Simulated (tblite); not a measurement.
Geometry relaxation, with input and output: SiNH2OF2 (part 1 of 2)

System: SiNH2OF2, multiplicity 2.
Method: GFN1-xTB, U-SCC (tblite 0.8.0).

The geometry comes from this level: PBE0-D4/def2-TZVP.

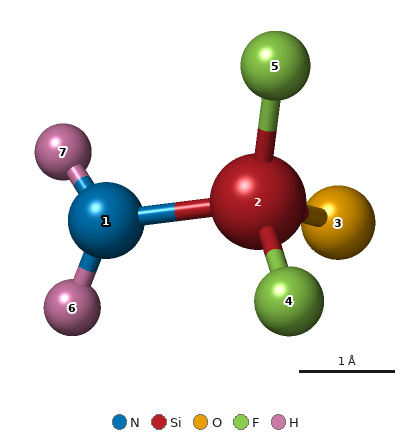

**Figure 1.** The structure as given in the input (ball-and-stick view, seen at a tilt; atoms are numbered from 1 in the order of the input).

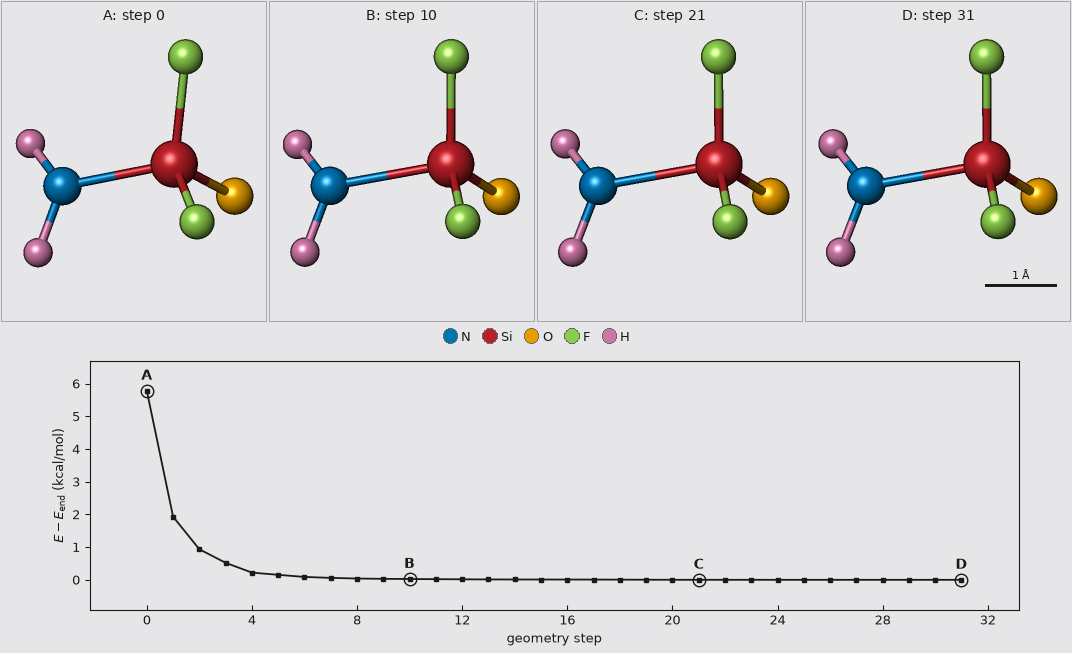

**Figure 2.** Frames of the relaxation (ball-and-stick view, seen at a tilt) above the curves, on which the letters mark them (steps are counted from 0).

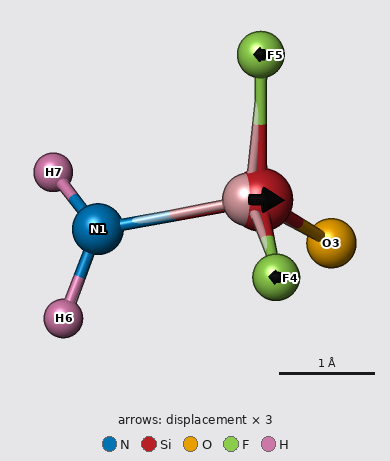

**Figure 3.** Start (faint) and end (solid) with the displacements as black arrows, magnified 3 times (ball-and-stick view, seen at a tilt). The two geometries are laid on each other by the best rigid fit. After 31 geometry steps the energy has fallen by 5.78 kcal/mol. Largest force component: 3.8 eV/Å at the start, 0.00073 eV/Å at the end. Si2 moves most after the best rigid fit: 0.13 Å. Largest moves by element: Si 0.13 Å, F 0.04 Å, H 0.02 Å, O 0.01 Å, N 0.01 Å. Among the contacts that change: N1–Si2 1.698 → 1.810 Å, Si2–O3 1.614 → 1.538 Å, Si2–F4 1.576 → 1.581 Å. Among the angles that change: N1–Si2–F4 110.2° → 103.3°, O3–Si2–F4 113.7° → 120.0°. (Atoms are counted from 1 in the order of the input.)

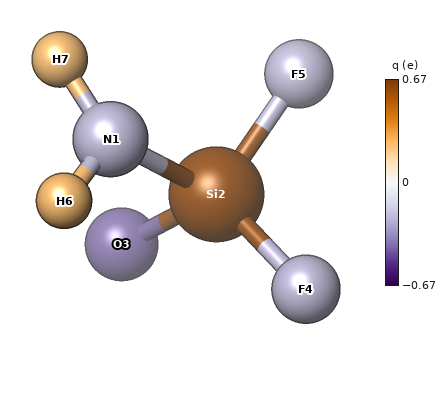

**Figure 4.** Mulliken charges, as the colour of each atom (ball-and-stick view, seen at a tilt; atoms are numbered from 1 in the order of the input). By element: N −0.22, Si +0.64, O −0.43, F −0.23 and H +0.24 e.

These pictures come from the run below.

### The input (calc.py)
```python
import json
import numpy as np
from tblite.interface import Calculator
from tblite.interface import symbols_to_numbers
from scipy.optimize import minimize

symbols = list(map(str, np.loadtxt("start.xyz", skiprows=2, usecols=0, dtype=str, ndmin=1)))
numbers = np.array(symbols_to_numbers(symbols))
positions = np.loadtxt("start.xyz", skiprows=2, usecols=(1, 2, 3), ndmin=2) / 0.52917721

xtb = Calculator("GFN1-xTB", numbers, positions, charge=0, uhf=1)
xtb.set("verbosity", 0)
xtb.set("accuracy", 0.01)
xtb.add("spin-polarization", 1.0)
last, frames, energies, grads = [None], [], [], []

def fun(x):
    xtb.update(x.reshape(-1, 3))
    last[0] = xtb.singlepoint(last[0])
    return float(last[0].get('energy')), last[0].get('gradient').ravel()

def show(x):
    e, g = fun(x)
    frames.append(x.reshape(-1, 3).tolist())
    energies.append(e)
    grads.append(g.reshape(-1, 3).tolist())
    print(f"{len(energies) - 1:4d} {e:16.9f} {np.abs(g).max():12.3e} {np.linalg.norm(g):12.3e}")

print("step      energy/Eh       max grad     grad norm")
show(positions.ravel())
opt = minimize(fun, positions.ravel(), jac=True, method="BFGS", callback=show, options={"gtol": 3e-05, "maxiter": 500})
print("converged:", opt.success, "-", opt.message)
fun(opt.x)
res = last[0]
final = opt.x.reshape(-1, 3)
print("final geometry (angstrom)")
for s, p in zip(symbols, final * 0.529177210903):
    print(f"{s:<2} {p[0]:12.6f} {p[1]:12.6f} {p[2]:12.6f}")
print(f"E(total): {res.get('energy'):.8f} Eh")
eps = np.atleast_2d(res.get("orbital-energies")) * 27.211386
occ = np.atleast_2d(res.get("orbital-occupations"))
filled = occ.sum(axis=0) if eps.shape[0] == 1 else occ[0]
homo = np.nonzero(filled > 0.5)[0].max()
print(f"HOMO {eps[0, homo]:.4f} eV")
if homo + 1 < eps.shape[1]:
    print(f"LUMO {eps[0, homo + 1]:.4f} eV, gap {eps[0, homo + 1] - eps[0, homo]:.4f} eV")
mu = res.get("dipole") * 2.541746
print(f"Dipole moment: {np.linalg.norm(mu):.4f} D, components " + " ".join(f"{c:.4f}" for c in mu))
q = res.get("charges")
print("Charges:", " ".join(f"{s}{i + 1}={c:+.4f}" for i, (s, c) in enumerate(zip(symbols, q))))
out = {k: np.asarray(res.get(k)).tolist() for k in ("energy", "gradient", "charges", "dipole", "orbital-energies", "orbital-occupations")}
out.update(symbols=symbols, positions=(positions * 0.529177210903).tolist(), final=final.tolist(), frames=frames, step_energies=energies, grads=grads, success=bool(opt.success))
json.dump(out, open("results.json", "w"))
```

### File start.xyz
```
7

N     -0.337200     0.616000     0.733600
Si     0.308800    -0.463400    -0.406400
O     -0.535000    -0.096500    -1.732100
F      0.112100    -1.949400     0.079400
F      1.859900    -0.230100    -0.556400
H     -1.252500     0.460700     1.127000
H     -0.095000     1.594500     0.709100
```

Run as:
```bash
python calc.py
```

### Log
```
step      energy/Eh       max grad     grad norm
   0    -21.277574898    7.446e-02    9.408e-02
   1    -21.283713436    3.220e-02    3.934e-02
   2    -21.285299703    1.223e-02    2.631e-02
   3    -21.285959599    8.593e-03    1.709e-02
   4    -21.286437182    3.069e-03    9.421e-03
   5    -21.286545173    2.992e-03    7.737e-03
   6    -21.286648256    2.125e-03    5.431e-03
   7    -21.286694901    2.472e-03    4.369e-03
   8    -21.286725822    2.080e-03    3.426e-03
   9    -21.286741117    1.106e-03    2.439e-03
  10    -21.286750098    9.782e-04    1.918e-03
  11    -21.286756359    8.491e-04    1.962e-03
  12    -21.286764162    8.435e-04    1.985e-03
  13    -21.286770333    6.099e-04    1.467e-03
  14    -21.286773054    3.349e-04    8.379e-04
  15    -21.286774061    3.011e-04    7.358e-04
  16    -21.286775178    3.329e-04    8.973e-04
  17    -21.286777062    5.353e-04    1.158e-03
  18    -21.286780187    6.778e-04    1.384e-03
  19    -21.286784638    6.433e-04    1.351e-03
  20    -21.286787067    3.803e-04    8.573e-04
  21    -21.286787923    1.858e-04    4.267e-04
  22    -21.286788210    1.445e-04    3.514e-04
  23    -21.286788424    1.693e-04    3.704e-04
  24    -21.286788751    1.877e-04    3.738e-04
  25    -21.286789088    1.241e-04    2.918e-04
  26    -21.286789237    1.085e-04    1.823e-04
  27    -21.286789291    8.984e-05    1.436e-04
  28    -21.286789325    6.695e-05    1.385e-04
  29    -21.286789376    6.058e-05    1.299e-04
  30    -21.286789422    4.338e-05    9.114e-05
  31    -21.286789439    1.429e-05    3.524e-05
converged: True - Optimization terminated successfully.
final geometry (angstrom)
N     -0.333512     0.614705     0.740178
Si     0.307056    -0.506635    -0.528164
O     -0.543047    -0.090751    -1.740362
F      0.114720    -1.935297     0.120525
F      1.861200    -0.217931    -0.515065
H     -1.246419     0.471350     1.146156
H     -0.098898     1.596358     0.730933
E(total): -21.28678944 Eh
HOMO -13.1385 eV
LUMO -4.7754 eV, gap 8.3632 eV
Dipole moment: 6.3288 D, components -1.2116 3.2048 5.3212
Charges: N1=-0.2174 Si2=+0.6379 O3=-0.4346 F4=-0.2310 F5=-0.2310 H6=+0.2381 H7=+0.2381
```

### Trajectory as extended XYZ (Å, eV, eV/Å), 32 frames, from step=0 to step=31
```
7
Properties=species:S:1:pos:R:3:forces:R:3 step=0 energy=-578.99231
N    -0.3372    0.6160    0.7336   -0.5237   0.9238   1.0523
Si    0.3088   -0.4634   -0.4064   -0.5834  -0.8265  -3.8287
O    -0.5350   -0.0965   -1.7321    1.0360  -0.3085   2.0071
F     0.1121   -1.9494    0.0794    0.0122  -0.0525   0.3438
F     1.8599   -0.2301   -0.5564    0.1690   0.1015   0.2858
H    -1.2525    0.4607    1.1270    0.0101   0.1449   0.0468
H    -0.0950    1.5945    0.7091   -0.1201   0.0172   0.0930
7
Properties=species:S:1:pos:R:3:forces:R:3 step=1 energy=-579.15935
N    -0.3426    0.6255    0.7444    0.0810   0.0452   0.3469
Si    0.3028   -0.4719   -0.4458    0.1069  -0.7220  -1.6560
O    -0.5243   -0.0997   -1.7114    0.1116   0.0692   0.4893
F     0.1122   -1.9499    0.0829    0.0279   0.0648   0.2744
F     1.8616   -0.2291   -0.5535    0.0347   0.0723   0.2706
H    -1.2524    0.4622    1.1275   -0.2991   0.1194   0.1803
H    -0.0962    1.5947    0.7101   -0.0630   0.3512   0.0944
7
Properties=species:S:1:pos:R:3:forces:R:3 step=2 energy=-579.20251
N    -0.3418    0.6272    0.7512    0.1694  -0.1437   0.0798
Si    0.3039   -0.4845   -0.4767    0.5733  -0.6288  -0.1248
O    -0.5214   -0.0989   -1.7014   -0.5623   0.3464  -0.6119
F     0.1127   -1.9489    0.0877    0.0323   0.0392   0.2280
F     1.8624   -0.2278   -0.5488    0.0428   0.0503   0.2229
H    -1.2572    0.4643    1.1304   -0.1654   0.1311   0.1168
H    -0.0974    1.6004    0.7117   -0.0901   0.2055   0.0891
7
Properties=species:S:1:pos:R:3:forces:R:3 step=3 energy=-579.22047
N    -0.3401    0.6268    0.7546    0.1525  -0.1686  -0.0344
Si    0.3105   -0.4956   -0.4887    0.2417  -0.2691  -0.0634
O    -0.5265   -0.0949   -1.7046   -0.4134   0.2579  -0.4419
F     0.1132   -1.9483    0.0919    0.0288  -0.0628   0.2219
F     1.8632   -0.2268   -0.5448    0.1364   0.0435   0.1816
H    -1.2603    0.4664    1.1326   -0.0381   0.1334   0.0558
H    -0.0988    1.6041    0.7132   -0.1078   0.0657   0.0804
7
Properties=species:S:1:pos:R:3:forces:R:3 step=4 energy=-579.23346
N    -0.3364    0.6241    0.7576    0.0646  -0.1101  -0.1195
Si    0.3179   -0.5093   -0.5055   -0.1374   0.1085  -0.0837
O    -0.5360   -0.0877   -1.7114   -0.1254   0.0885  -0.1081
F     0.1142   -1.9494    0.0999    0.0338  -0.0843   0.1578
F     1.8670   -0.2251   -0.5379    0.1352   0.0153   0.1201
H    -1.2633    0.4709    1.1353    0.1385   0.1123  -0.0278
H    -0.1022    1.6082    0.7160   -0.1093  -0.1300   0.0611
7
Properties=species:S:1:pos:R:3:forces:R:3 step=5 energy=-579.23640
N    -0.3347    0.6221    0.7573    0.0349  -0.0826  -0.1273
Si    0.3184   -0.5122   -0.5117   -0.1495   0.1342  -0.0476
O    -0.5400   -0.0847   -1.7143   -0.0466   0.0379  -0.0280
F     0.1148   -1.9505    0.1040    0.0404  -0.0154   0.0992
F     1.8696   -0.2244   -0.5344    0.0508  -0.0055   0.0948
H    -1.2626    0.4735    1.1358    0.1538   0.0820  -0.0382
H    -0.1044    1.6079    0.7176   -0.0838  -0.1505   0.0470
7
Properties=species:S:1:pos:R:3:forces:R:3 step=6 energy=-579.23921
N    -0.3325    0.6190    0.7547    0.0134  -0.0541  -0.1093
Si    0.3169   -0.5128   -0.5174   -0.0823   0.0814  -0.0060
O    -0.5446   -0.0812   -1.7178    0.0209  -0.0076   0.0349
F     0.1162   -1.9515    0.1092    0.0452   0.0926   0.0193
F     1.8723   -0.2240   -0.5298   -0.0778  -0.0288   0.0635
H    -1.2594    0.4771    1.1356    0.1081   0.0244  -0.0254
H    -0.1078    1.6052    0.7197   -0.0274  -0.1080   0.0230
7
Properties=species:S:1:pos:R:3:forces:R:3 step=7 energy=-579.24048
N    -0.3313    0.6167    0.7517    0.0069  -0.0341  -0.0731
Si    0.3150   -0.5113   -0.5187   -0.0180   0.0175  -0.0021
O    -0.5464   -0.0799   -1.7193    0.0286  -0.0155   0.0351
F     0.1174   -1.9506    0.1115    0.0400   0.1271  -0.0098
F     1.8724   -0.2242   -0.5271   -0.1205  -0.0312   0.0481
H    -1.2563    0.4789    1.1350    0.0493  -0.0147  -0.0052
H    -0.1095    1.6023    0.7209    0.0137  -0.0493   0.0071
7
Properties=species:S:1:pos:R:3:forces:R:3 step=8 energy=-579.24132
N    -0.3305    0.6147    0.7485   -0.0019  -0.0078  -0.0261
Si    0.3133   -0.5096   -0.5187    0.0223  -0.0272  -0.0128
O    -0.5472   -0.0794   -1.7199    0.0120  -0.0094   0.0062
F     0.1187   -1.9483    0.1128    0.0272   0.1070  -0.0104
F     1.8707   -0.2249   -0.5247   -0.1024  -0.0210   0.0363
H    -1.2534    0.4798    1.1345   -0.0018  -0.0437   0.0121
H    -0.1104    1.5995    0.7217    0.0447   0.0022  -0.0053
7
Properties=species:S:1:pos:R:3:forces:R:3 step=9 energy=-579.24173
N    -0.3302    0.6136    0.7466   -0.0103   0.0112   0.0024
Si    0.3125   -0.5090   -0.5191    0.0173  -0.0244  -0.0189
O    -0.5474   -0.0792   -1.7200   -0.0056  -0.0023  -0.0228
F     0.1197   -1.9459    0.1133    0.0142   0.0568   0.0047
F     1.8687   -0.2255   -0.5231   -0.0508  -0.0076   0.0280
H    -1.2520    0.4796    1.1344   -0.0188  -0.0528   0.0167
H    -0.1103    1.5981    0.7221    0.0540   0.0189  -0.0102
7
Properties=species:S:1:pos:R:3:forces:R:3 step=10 energy=-579.24198
N    -0.3301    0.6132    0.7457   -0.0153   0.0202   0.0128
Si    0.3124   -0.5091   -0.5200   -0.0078   0.0017  -0.0173
O    -0.5475   -0.0791   -1.7204   -0.0149   0.0006  -0.0404
F     0.1205   -1.9438    0.1138    0.0032   0.0072   0.0200
F     1.8669   -0.2259   -0.5217    0.0005   0.0040   0.0207
H    -1.2515    0.4789    1.1346   -0.0160  -0.0495   0.0144
H    -0.1095    1.5976    0.7221    0.0503   0.0158  -0.0101
```

Run time: the tblite run behind this (7 atoms in its input) needed 1.2 s of wall time on one thread of Intel Xeon at 2.7 GHz. The host was shared with other jobs.
